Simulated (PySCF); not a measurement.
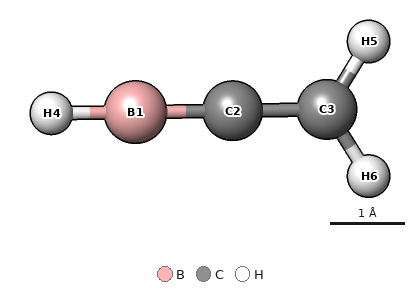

*The input geometry (ball-and-stick view, seen at an oblique angle; atoms are numbered from 1 in the order of the input).*

## C$_{2}$H$_{3}$B: single-point calculation

C$_{2}$H$_{3}$B, computed with RKS B3LYP-D4/def2-TZVPP, density fitting (PySCF 2.14.0).

The geometry comes from this level: PBE0-D4/def2-TZVP.

What the program printed
```
Total energy -2797.535878 eV, <S^2> 0.0000
```

This output came from the following input.

The input
```python
import json, numpy as np
from pyscf import gto, scf, dft, mp, cc
EV, BOHR = 27.211386245988, 0.529177210903
mol = gto.M(atom="""
B -1.244549 -1.714900 -0.646450
C -0.526049 -0.603526 -0.347212
C 0.170640 0.473116 -0.056479
H -1.864913 -2.674946 -0.904662
H 1.041505 0.776555 -0.638731
H -0.084442 1.121158 0.782851
""", basis="def2-tzvpp", charge=0, spin=0, max_memory=4335, verbose=0)
def mean_field(mol, dm=None):
    mf = dft.RKS(mol, xc="b3lypg").density_fit()
    mf.conv_tol = 1e-9; mf.grids.level = 4
    mf.kernel(dm0=dm)
    if not mf.converged: mf = mf.newton().run(mf.mo_coeff, mf.mo_occ)
    assert mf.converged
    return mf
def d4(mol):
    from pyscf.dispersion.dftd4 import DFTD4Dispersion
    real = gto.M(atom=[(mol.atom_pure_symbol(i), mol.atom_coord(i)) for i in range(6)], unit='B', charge=mol.charge, spin=None, basis='def2-svp', verbose=0)
    r = DFTD4Dispersion(real, xc="b3lyp", atm=True).get_dispersion(grad=True); return r["energy"], r["gradient"]
def energy_and_gradient(mol, dm=None):
    mf = mean_field(mol, dm); e, g = d4(mol)
    return mf, (mf.e_tot + e) * EV, (mf.nuc_grad_method().kernel()[:6] + g) * EV / BOHR
out = {}
mf = mean_field(mol); e = d4(mol)[0]
out.update(energy=(mf.e_tot + e) * EV, converged=True, dispersion=e * EV)
out['s2'] = mf.spin_square()[0]; out['nelec'] = mol.nelec
print(f"Total energy {out['energy']:.6f} eV, <S^2> {out['s2']:.4f}")
json.dump(out, open("out.json", "w"), default=float)
```

Launch command:
```bash
OMP_NUM_THREADS=2 python run.py
```

Results in brief

- outcome: converged
- total energy: −2797.5359 eV
- dispersion energy: −0.1238 eV
- hardware: 2 threads of AMD EPYC, 23 GiB of memory available, shared host
- wall time: 4.6 s (CPU time 8.2 s)
- peak memory: 0.5 GiB
